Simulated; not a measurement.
# What a change does: single-point calculation on C2H3F3

System: C2H3F3.
Method of the first run: RKS PBE0-D4/def2-TZVPP.

The geometry comes from this level: PBE0-D4/def2-TZVP. Text and figures count atoms from 1; the logs count them from 0 in places.

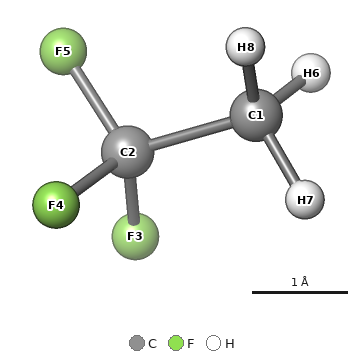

**Figure 1.** The structure as given in the input (ball-and-stick view, seen at a tilt; atoms are numbered from 1 in the order of the input). Bond lengths as drawn: C–C 1.50 Å, C–F 1.34 Å and C–H 1.09 Å.

Input file, the first run:
```yaml
crystal:
  periodic: [false, false, false]
  atoms:
    - {symbol: C, position_ang: [-0.615396, -0.141492, 0.471476]}
    - {symbol: C, position_ang: [0.557611, 0.109858, -0.423740]}
    - {symbol: F, position_ang: [1.692799, -0.381993, 0.093851]}
    - {symbol: F, position_ang: [0.395242, -0.458159, -1.627678]}
    - {symbol: F, position_ang: [0.754204, 1.420326, -0.629897]}
    - {symbol: H, position_ang: [-0.441642, 0.335783, 1.434893]}
    - {symbol: H, position_ang: [-0.738030, -1.214609, 0.611240]}
    - {symbol: H, position_ang: [-1.512589, 0.273085, 0.013956]}
basis:
  gaussian: {orbitals: def2-TZVPP}
hamiltonian: {xc: pbe0, dispersion: d4}
output: {orbitals: {seedname: orbitals}}
```

Hardware: 2 CPU threads, shared host.

Output (the first run):
```
Functional definition: PBE0
  parameter a = 0.25
  parameter kappa = 0.804
  parameter beta = 0.06672455060314922
  exchange = (1 - a)*pbe_x(kappa = kappa, mu = beta*pi^2/3) + a*exact_x
  correlation = pbe_c(beta = beta)
1005 factors; their error is unknown
mean field evaluation 1: about -10263.6697 eV, gradient 5.2e1 eV
mean field evaluation 2: about -10263.0284 eV, gradient 5.6e1 eV
mean field evaluation 4: about -10268.3903 eV, gradient 1.9e0 eV
mean field evaluation 8: about -10268.3914 eV, gradient 7.4e-2 eV
mean field evaluation 16: about -10268.4153 eV, gradient 3.7e-5 eV
mean field -10268.41533210 eV, -377.3573032729 hartree, gradient 3.7e-5 eV, S^2 0.000000; 0 other end points of the search recorded, 0 dependent functions left out
reference -10268.41535188 eV, -377.3573039999 hartree; 21, 21 occupied and 176, 176 virtual orbitals, 1005 factors
Total energy: -10268.50300080 eV, -377.3605250382 hartree
```

The input of the second run differs as follows (lines with − go, lines with + come):
```diff
-  gaussian: {orbitals: def2-TZVPP}
+  gaussian: {orbitals: "def2-QZVPP.json"}
```

How does the second run compare with the first run?

The total energy of the second run is 12.1 kcal/mol lower, which measures the change of settings and not a stability. The LUMO goes from 1.44 to 0.84 eV. The basis functions go from 197 to 375.

Output (the second run):
```
Functional definition: PBE0
  parameter a = 0.25
  parameter kappa = 0.804
  parameter beta = 0.06672455060314922
  exchange = (1 - a)*pbe_x(kappa = kappa, mu = beta*pi^2/3) + a*exact_x
  correlation = pbe_c(beta = beta)
1093 factors; their error is unknown
mean field evaluation 1: about -10263.8681 eV, gradient 5.4e1 eV
mean field evaluation 2: about -10263.3123 eV, gradient 5.7e1 eV
mean field evaluation 4: about -10268.9385 eV, gradient 2.3e0 eV
mean field evaluation 8: about -10268.9411 eV, gradient 8.2e-2 eV
mean field evaluation 16: about -10268.9408 eV, gradient 4.6e-5 eV
mean field -10268.94075182 eV, -377.3766120914 hartree, gradient 4.6e-5 eV, S^2 0.000000; 0 other end points of the search recorded, 0 dependent functions left out
reference -10268.94077899 eV, -377.3766130897 hartree; 21, 21 occupied and 354, 354 virtual orbitals, 1093 factors
Total energy: -10269.02842790 eV, -377.3798341280 hartree
```

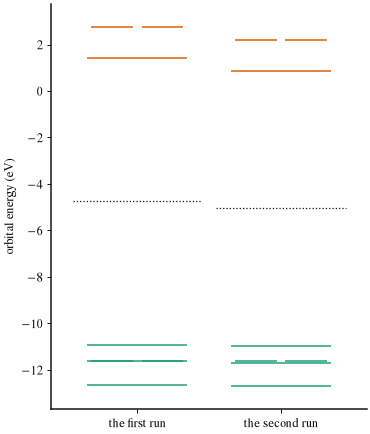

**Figure 2.** The five highest filled and three lowest empty orbital energies of the two runs; the dotted lines part filled from empty levels. The HOMO–LUMO gap is 12.35 eV in the first run and 11.80 eV in the second run.

The two runs side by side:

```tsv
quantity	the first run	the second run
outcome	converged	converged
total energy (hartree)	−377.360525	−377.379834
HOMO (eV)	−10.92	−10.95
LUMO (eV)	1.44	0.84
basis functions	197	375
wall time (shared host)	1.5 s	3.8 s
```
